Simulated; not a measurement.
# NH3 on Nb(110), ontop start, 2x2 cell: photoemission fingerprints, part 2 of 4

Wanted: core-level shifts and unfolded surface bands for NH3 on Nb(110), ontop start, 2x2 cell.

DFT, PBE, plane-wave PAW, default files, scalar-relativistic.

So far: The starting structure; The clean face.

**2. The clean face (continued)**

The planar mean, electrostatic potential oscillates, so the rows of the table below give means over windows of 1 Å about each position, cut where the curve ends. Its maxima inside the range that stand out by 2 % of the span (Å: eV): 8.7: -0.996, 11.0: -0.981, 13.4: -2.06. Its minima: 7.5: -21.7, 9.8: -21.5, 12.2: -21.5, 14.4: -21.7.

From the Fermi level. The planar mean, electrostatic potential by z; means over each step:

| z (Å) | planar mean, electrostatic potential (eV) |
| --- | --- |
| 0 | 4.51 |
| 1 | 4.53 |
| 2 | 4.54 |
| 3 | 4.53 |
| 4 | 4.51 |
| 5 | 4.26 |
| 6 | 2.00 |
| 7 | -12.7 |
| 8 | -12.5 |
| 9 | -6.14 |
| 10 | -17.5 |
| 11 | -3.47 |
| 12 | -17.2 |
| 13 | -7.12 |
| 14 | -14.1 |
| 15 | -11.1 |
| 16 | 2.36 |
| 17 | 4.25 |
| 18 | 4.46 |
| 19 | 4.48 |
| 20 | 4.48 |
| 21 | 4.48 |

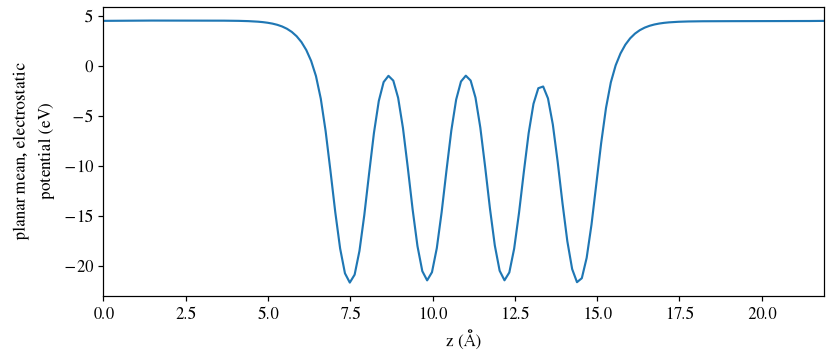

Planar mean, electrostatic potential, plotted against z.

The spectra weight each projected shell by its atomic cross section (Dirac–Hartree–Slater) and angular factor, for unpolarised light with the analyser at 54.7° from the beam. Broadening, on top of any smearing of the DOS itself: a Gaussian of 0.2 eV and a Lorentzian of 0.1 eV plus 0 times the binding energy (full widths), Fermi edge at 77 K. Each atom is damped by exp[−depth/(λ cos θ)], θ = 30° from the normal, λ from the universal curve. Curves are cut 10 eV under the photon energy, above any shell that the free atom's threshold puts out of reach, or at the lower edge of the window: 11.2 eV at 21.2 eV, 30 eV at 100 eV, 30 eV at 1486.7 eV and 30 eV at 8047.8 eV. Dipole terms alone, which is rough above 3 keV; no background, satellites or final-state effects.

How the area divides among the shells (%):

| shell | 21.2 eV | 100 eV | 1486.7 eV | 8047.8 eV |
| --- | --- | --- | --- | --- |
| Nb 5s | 0.1 | 5.7 | 2.7 | 9.9 |
| Nb 4p | 0.0 | 37.2 | 45.7 | 74.1 |
| Nb 4d | 99.9 | 56.9 | 51.5 | 15.7 |

The window's lower edge cuts through Nb 4p, so the shares at energies that reach it are artefacts of the cut.

Cross sections used, in Mb an electron:

| shell | 21.2 eV | 100 eV | 1486.7 eV | 8047.8 eV |
| --- | --- | --- | --- | --- |
| Nb 5s | 0.024 | 0.014 | 2.0e-4 | 7.0e-6 |
| Nb 4p | - | 0.070 | 0.0026 | 4.0e-5 |
| Nb 4d | 5.1 | 0.023 | 6.5e-4 | 1.8e-6 |

At the Fermi level the DOS is 5.20 states/eV a cell, and on the broadened curves Nb 4d holds 85 % of the total there.

**3. Relaxing the atoms**

System of this step: Nb16H3N. The cell holds 20 atoms: 3 H, 1 N and 16 Nb. Its edges and angles: a = 6.620 Å, b = 5.733 Å, c = 24.552 Å, α = 90.0°, β = 90.0°, γ = 54.7°. It derives from Nb. How the cell was made: adsorbate; added: NH3; site: ontop; coverage 0.25 monolayer; cell: 2x2; on one face. Regions: ad, 4 atoms (3 H and 1 N); L1, 4 atoms (4 Nb); L2, 4 atoms (4 Nb); L3, 4 atoms (4 Nb); rest, 4 atoms (4 Nb). Vacuum lies along c.

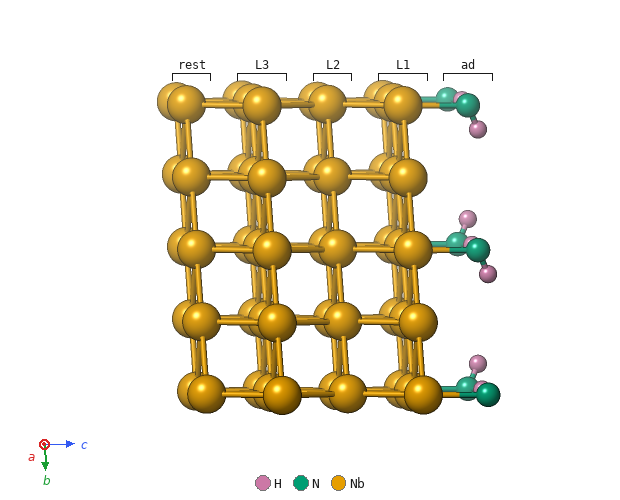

The cell of this step (hydrogen pink, nitrogen teal, niobium orange). 1×2×1 cells are drawn. Some periodic images of atoms are drawn too.

Levels and vacuum steps follow bond lengths, so the atoms are relaxed first. 8 atoms are held to stand for the bulk. A dipole correction cancels the field between unlike faces.

input.yaml reads:

```yaml
crystal:
  lattice:
    - [6.62, 0.0, 0.0]
    - [3.31, 4.6810468915, 0.0]
    - [0.0, 0.0, 24.5515703372]
  atoms:
    - { symbol: H, position: [0.143617187, 0.0, 0.694520558] }
    - { symbol: H, position: [0.845138777, 0.173038215, 0.694520558] }
    - { symbol: H, position: [0.018079485, 0.826961785, 0.694520558] }
    - { symbol: "N", position: [0.000891383, 0.0, 0.679042933] }
    - { symbol: Nb, position: [0.0, 0.0, 0.59147216] }
    - { symbol: Nb, position: [0.5, 0.0, 0.59147216] }
    - { symbol: Nb, position: [0.0, 0.5, 0.59147216] }
    - { symbol: Nb, position: [0.5, 0.5, 0.59147216] }
    - { symbol: Nb, position: [0.75, 0.5, 0.496141254] }
    - { symbol: Nb, position: [0.25, 0.5, 0.496141254] }
    - { symbol: Nb, position: [0.75, 0.0, 0.496141254] }
    - { symbol: Nb, position: [0.25, 0.0, 0.496141254] }
    - { symbol: Nb, position: [0.0, 0.0, 0.400810348] }
    - { symbol: Nb, position: [0.5, 0.0, 0.400810348] }
    - { symbol: Nb, position: [0.0, 0.5, 0.400810348] }
    - { symbol: Nb, position: [0.5, 0.5, 0.400810348] }
    - { symbol: Nb, position: [0.75, 0.5, 0.305479442] }
    - { symbol: Nb, position: [0.25, 0.5, 0.305479442] }
    - { symbol: Nb, position: [0.75, 0.0, 0.305479442] }
    - { symbol: Nb, position: [0.25, 0.0, 0.305479442] }
kpoints:
  mp_grid: { grid: [6, 6, 1] }
scf:
  occupations: { method: fermi_dirac, width: 0.05 }
  n_extra_bands: 16
hamiltonian:
  xc: pbe
  pseudopotentials: { kind: paw }
output:
  forces: true
  write_potential: true
  volumetric_format: []
efield:
  axis: 3
  dipole_correction: true
relax:
  f_tol: 0.03
  max_steps: 45
  constraints: [{ sites: [12, 13, 14, 15, 16, 17, 18, 19] }]
```

Launch:

```console
> dft run input.yaml --threads 4 --pin off --max-ram 20480MiB --backend cpu --events-out ev --progress --plain --runs-dir out
```

Numbers of over 12 decimals in the logs are rounded to 6 here.

Output:

```text
[...]
Crystal: 20 atoms, lattice volume = 760.817 Å³
Basis set: ecut = 420 eV, 14875 PW (Γ), exchange–correlation on 90×80×360 points (8 copies of the dense FFT grid, shifted against one another)
Bands: 124, of which v1, the nominal top of the filled ones, is band 108 counted from 1 (107 counted from 0)
Symmetry: 1 space group operations
[...]
k-points: 20 of 36 (time reversal used)
[...]
SCF iter   1: F=—  HF=-73261.797270 eV  |F-HF|=—  |Δ(HF+E_count)|=         —  Δρ=8.57e-3  dr2=1.16e1  ethr=1.77e-3  p=0.324 e·Å  D=7.71e-2 V/Å  ΔV_dip=-1.89 eV  dr2_dipole=3.75e0  V_vac-E_F(+/−)=3.06/4.95 eV  ⟨swp⟩=11.4  Hψ=11223  notcnv=0  defer=1
[...]
SCF iter   6: F=-73261.473430 eV  HF=-73261.473433 eV  |F-HF|=3.73e-6  |Δ(HF+E_count)|=   6.58e-6  Δρ=3.13e-5  dr2=1.28e-5  ethr=1.04e-8  p=0.295 e·Å  D=7.03e-2 V/Å  ΔV_dip=-1.73 eV  dr2_dipole=6.12e-7  V_vac-E_F(+/−)=2.81/4.53 eV  ⟨swp⟩=13.4  Hψ=25087  notcnv=0
WARN: efield: at this solve's end the planar-averaged density reaches 1.04e-5 e/Å³ inside the ramp window [0.9093, 0.0907] (bound 1e-5 e/Å³), and -2.30e-6 e/Å³ on another of its planes; by the running means of the window's planes the mean density over a ramp is at most 1.04e-5 e/Å³, which is held to the bound (the quickstart, § The vacuum guard, A window that rings); the window's nearer edge stands 5.27 Å from this s [...]
SCF 1 converged in 6 iterations: F = -73261.473430 eV  dr2 = 1.28e-5
[...]
relax step   1: F+E_penalty+E_count = -73261.47342956 eV  Δ(F+E_penalty+E_count) = +0.000e0 eV  max|allowed force component| = 1.484e0 eV/Å  Δτ_max = 0.0000 Å  (6 SCF iters, dr2 threshold 2.25e-5 eV, accepted)
[...]
SCF iter   6: F=-73261.810907 eV  HF=-73261.810905 eV  |F-HF|=2.73e-6  |Δ(HF+E_count)|=   6.25e-5  Δρ=4.35e-5  dr2=1.76e-5  ethr=4.63e-8  p=0.352 e·Å  D=8.37e-2 V/Å  ΔV_dip=-2.06 eV  dr2_dipole=8.85e-7  V_vac-E_F(+/−)=2.49/4.55 eV  ⟨swp⟩=13.7  Hψ=24751  notcnv=0
[...]
SCF 2 converged in 6 iterations: F = -73261.810907 eV  dr2 = 1.76e-5
[...]
relax step   2: F+E_penalty+E_count = -73261.81090742 eV  Δ(F+E_penalty+E_count) = -3.375e-1 eV  max|allowed force component| = 5.946e-1 eV/Å  Δτ_max = 0.1949 Å  (6 SCF iters, dr2 threshold 1.00e-4 eV, accepted)
[...]
SCF iter   6: F=-73261.886718 eV  HF=-73261.886718 eV  |F-HF|=4.23e-7  |Δ(HF+E_count)|=   9.22e-6  Δρ=2.11e-5  dr2=4.74e-6  ethr=1.02e-8  p=0.341 e·Å  D=8.12e-2 V/Å  ΔV_dip=-1.99 eV  dr2_dipole=1.29e-7  V_vac-E_F(+/−)=2.55/4.55 eV  ⟨swp⟩=14.8  Hψ=26334  notcnv=0
SCF 3 converged in 6 iterations: F = -73261.886718 eV  dr2 = 4.74e-6
relax step   3: F+E_penalty+E_count = -73261.88671842 eV  Δ(F+E_penalty+E_count) = -7.581e-2 eV  max|allowed force component| = 1.806e-1 eV/Å  Δτ_max = 0.1741 Å  (6 SCF iters, dr2 threshold 2.21e-5 eV, accepted)
[...]
relax step   4: F+E_penalty+E_count = -73261.88973708 eV  Δ(F+E_penalty+E_count) = -3.019e-3 eV  max|allowed force component| = 4.525e-2 eV/Å  Δτ_max = 0.0308 Å  (6 SCF iters, dr2 threshold 3.01e-6 eV, accepted)
SCF iter   1: F=—  HF=-73261.892996 eV  |F-HF|=—  |Δ(HF+E_count)|=         —  Δρ=1.54e-3  dr2=9.39e-3  ethr=8.31e-5  p=0.342 e·Å  D=8.14e-2 V/Å  ΔV_dip=-2.00 eV  dr2_dipole=1.61e-5  V_vac-E_F(+/−)=2.55/4.54 eV  ⟨swp⟩=2.4  Hψ=4255  notcnv=0  defer=28
[...]
SCF iter   7: F=-73261.890929 eV  HF=-73261.890929 eV  |F-HF|=1.24e-8  |Δ(HF+E_count)|=   1.16e-7  Δρ=1.28e-6  dr2=1.91e-8  ethr=4.63e-11  p=0.344 e·Å  D=8.18e-2 V/Å  ΔV_dip=-2.01 eV  dr2_dipole=8.88e-12  V_vac-E_F(+/−)=2.54/4.54 eV  ⟨swp⟩=11.9  Hψ=18363  notcnv=0
SCF 5 converged in 7 iterations: F = -73261.890929 eV  dr2 = 1.91e-8
relax step   5: F+E_penalty+E_count = -73261.89092893 eV  Δ(F+E_penalty+E_count) = -1.192e-3 eV  max|allowed force component| = 1.485e-2 eV/Å  Δτ_max = 0.0246 Å  (7 SCF iters, accepted)
NSCF: frozen V_eff on 20 k-points
[...]
SCF converged after 7 iterations
Free energy (F): -73261.890929 eV
[...]
Internal energy: -73261.721877 eV  (E = F + TS)
E sigma→0 (E₀):  -73261.806403 eV
Entropy (-TS):   -0.169052 eV (-8.453 meV/atom)
Fermi energy:    4.934848 eV
Dipole field:    D = 0.081802 V/Å  (p = 0.343938 e·Å, saw-weighted, corrected)
Work function:   Φ+ = 2.5363 eV   Φ− = 4.5445 eV
[...]
--- Forces (eV/Å), atoms counted from 1 ---
  atom   1  H      0.00304108     0.00001736    -0.00166100
  atom   2  H      0.00399964    -0.00180624     0.00183882
  atom   3  H      0.00404572     0.00192610     0.00181786
  atom   4  N     -0.01485177    -0.00013668     0.00638493
  atom   5  Nb    -0.00010022     0.00001283    -0.00351510
  atom   6  Nb    -0.00271919    -0.00003761    -0.00327435
  atom   7  Nb    -0.00116822    -0.00335528     0.00211601
  atom   8  Nb    -0.00112362     0.00330874     0.00210398
  atom   9  Nb     0.00410194     0.00011485    -0.00115045
  atom  10  Nb     0.00409719    -0.00008496    -0.00113168
  atom  11  Nb    -0.00783517     0.00002650    -0.00105279
  atom  12  Nb    -0.00430770     0.00002551    -0.00014237
  atom  13  Nb    -0.00079379     0.00000064    -0.33174285
  atom  14  Nb     0.00617853    -0.00000278    -0.56919592
  atom  15  Nb     0.00512847    -0.00181952    -0.39723387
  atom  16  Nb     0.00513753     0.00181040    -0.39723230
  atom  17  Nb    -0.00099930    -0.05892397     0.40282325
  atom  18  Nb    -0.00100015     0.05892512     0.40282147
  atom  19  Nb    -0.04735566    -0.00000073     0.44637799
  atom  20  Nb     0.04655328    -0.00000116     0.44101299
  max |Σ_I F_I| component: 3.54e-5 eV/Å
--- Band table (eV; the first three rows and the last of 20) ---
  k-point 0: bands = [... 104 lower, 5.1142, 5.1163, 5.1419, 5.2634, 5.4742, 5.5373, 6.3720, 6.4494, ... 12 higher]
  k-point 1: bands = [... 104 lower, 5.0668, 5.0803, 5.2014, 5.2875, 5.2886, 5.3956, 5.7390, 5.7997, ... 12 higher]
  k-point 2: bands = [... 104 lower, 4.8118, 4.8667, 4.9898, 5.0985, 5.1040, 5.1731, 5.2130, 5.3462, ... 12 higher]
  k-point 19: bands = [... 104 lower, 4.5373, 4.5846, 4.6085, 4.6396, 4.6951, 4.7107, 5.0152, 5.1459, ... 12 higher]
--- Relaxed structure (5 steps of the walk, 5 accepted, 0 SCFs on fresh bases) ---
  F+E_penalty+E_count = -73261.89092893 eV   max|allowed force component| = 1.485e-2 eV/Å
  atoms:
    - { symbol: H, position: [0.148150, -5.859315344912759e-5, 0.705701] }
    - { symbol: H, position: [0.840613, 0.177866, 0.705716] }
    - { symbol: H, position: [0.018382, 0.822187, 0.705715] }
    - { symbol: N, position: [0.00268222, -1.014773534698595e-6, 0.691569] }
    - { symbol: Nb, position: [0.000762039, 4.859574200559744e-7, 0.595574] }
    - { symbol: Nb, position: [0.501466, 1.0310416088507613e-6, 0.586199] }
    - { symbol: Nb, position: [0.0011329, 0.499645, 0.586212] }
    - { symbol: Nb, position: [0.500775, 0.500360, 0.586212] }
    - { symbol: Nb, position: [0.752711, 0.495435, 0.495893] }
    - { symbol: Nb, position: [0.248146, 0.504565, 0.495893] }
    - { symbol: Nb, position: [0.748649, -3.018808267889964e-7, 0.496455] }
    - { symbol: Nb, position: [0.252356, -2.7440831222347095e-7, 0.496498] }
    - { symbol: Nb, position: [0.0, 0.0, 0.400810348] }
    - { symbol: Nb, position: [0.5, 0.0, 0.400810348] }
    - { symbol: Nb, position: [0.0, 0.5, 0.400810348] }
    - { symbol: Nb, position: [0.500000, 0.5, 0.400810348] }
    - { symbol: Nb, position: [0.75, 0.5, 0.305479442] }
    - { symbol: Nb, position: [0.25, 0.5, 0.305479442] }
    - { symbol: Nb, position: [0.750000, 0.0, 0.305479442] }
    - { symbol: Nb, position: [0.25, 0.0, 0.305479442] }
```

Elapsed: 5.5 min, on 4 threads of Arm Neoverse V1, shared host; peak memory 2.7 GiB; 22 min of CPU time.

Step by step:

| step | energy less that of the first step (eV) | largest force component (eV/Å) |
| --- | --- | --- |
| 1 | 0.0000 | 1.4836 |
| 2 | -0.3375 | 0.5946 |
| 3 | -0.4133 | 0.1806 |
| 4 | -0.4163 | 0.0453 |
| 5 | -0.4175 | 0.0149 |

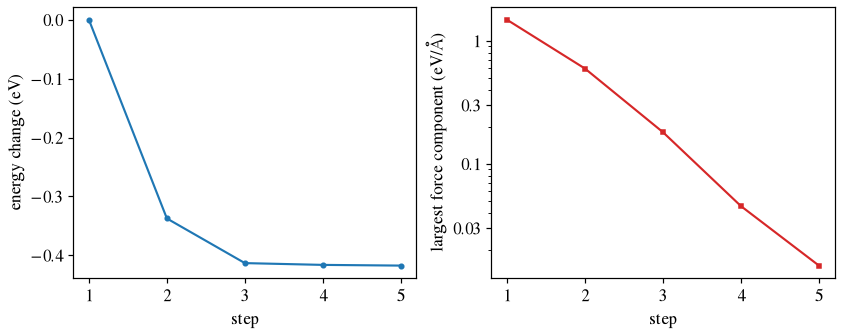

Energy and largest force along the relaxation.

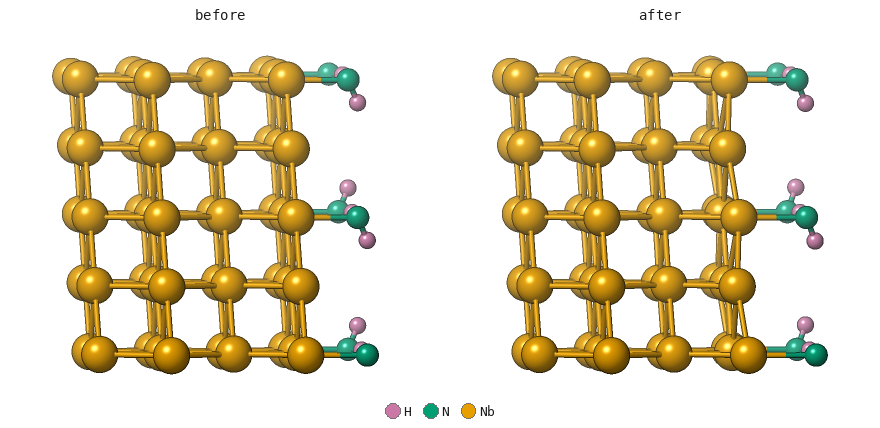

Before and after, at one scale.

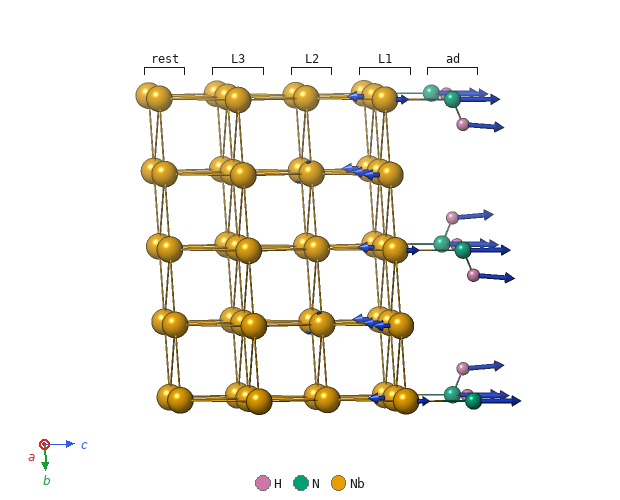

Displacements in the relaxation, exaggerated; the longest in the cell stands for 0.31 Å. 1×2×1 cells are drawn. Some periodic images of atoms are drawn too.

The atoms that moved most (Å):

| atom | dx | dy | dz | length |
| --- | --- | --- | --- | --- |
| N4 | 0.012 | 0.000 | 0.308 | 0.308 |
| H2 | -0.014 | 0.023 | 0.275 | 0.276 |
| H1 | 0.030 | 0.000 | 0.274 | 0.276 |
| H3 | -0.014 | -0.022 | 0.275 | 0.276 |
| Nb6 | 0.010 | 0.000 | -0.129 | 0.130 |
| Nb7 | 0.006 | -0.002 | -0.129 | 0.129 |
| Nb8 | 0.006 | 0.002 | -0.129 | 0.129 |
| Nb5 | 0.005 | 0.000 | 0.101 | 0.101 |

The relaxed structure:

```cif
data_structure
_symmetry_space_group_name_H-M 'P 1'
_symmetry_Int_Tables_number 1
_cell_length_a 6.6200
_cell_length_b 5.7331
_cell_length_c 24.5516
_cell_angle_alpha 90.000
_cell_angle_beta 90.000
_cell_angle_gamma 54.736
_cell_volume 760.82
loop_
_atom_site_label
_atom_site_type_symbol
_atom_site_fract_x
_atom_site_fract_y
_atom_site_fract_z
_atom_site_occupancy
H1 H 0.14815 0.99994 0.70570 1
H2 H 0.84061 0.17787 0.70572 1
H3 H 0.01838 0.82219 0.70572 1
N4 N 0.00268 0.00000 0.69157 1
Nb5 Nb 0.00076 0.00000 0.59557 1
Nb6 Nb 0.50147 0.00000 0.58620 1
Nb7 Nb 0.00113 0.49964 0.58621 1
Nb8 Nb 0.50077 0.50036 0.58621 1
Nb9 Nb 0.75271 0.49544 0.49589 1
Nb10 Nb 0.24815 0.50456 0.49589 1
Nb11 Nb 0.74865 0.00000 0.49646 1
Nb12 Nb 0.25236 0.00000 0.49650 1
Nb13 Nb 0.00000 0.00000 0.40081 1
Nb14 Nb 0.50000 0.00000 0.40081 1
Nb15 Nb 0.00000 0.50000 0.40081 1
Nb16 Nb 0.50000 0.50000 0.40081 1
Nb17 Nb 0.75000 0.50000 0.30548 1
Nb18 Nb 0.25000 0.50000 0.30548 1
Nb19 Nb 0.75000 0.00000 0.30548 1
Nb20 Nb 0.25000 0.00000 0.30548 1
```

This step gave:

```
free energy               : -73261.8909 eV
energy at zero smearing   : -73261.8064 eV
smearing term TS          : 0.1691 eV
Fermi energy              : 4.935 eV
symmetry operations       : 1
work function, upper face : 2.536 eV
work function, lower face : 4.544 eV
```

The relaxation ends 21 meV an atom lower, with a largest force component of 0.015 eV/Å on the free atoms. Between step 2 and this run (20 atoms) the value for the work function, upper face moves from 4.48 eV to 2.54 eV (-43 %).

(Continued in part 3 of 4.)

[Logs are printed without paths, hosts, clocks, repeated set-up lines and the standing remarks that a program may print on its own settings, such as how far it seeks lower states.]

[Hosts, paths, dates, database ids (printed as entryN), source tags and the programs' standing remarks are cut or masked in the printed files.]

[Maps of the electrostatic potential energy from the program leave out the sawtooth potential of an applied field or a dipole correction, so their vacuum need not be flat; work functions include it.]
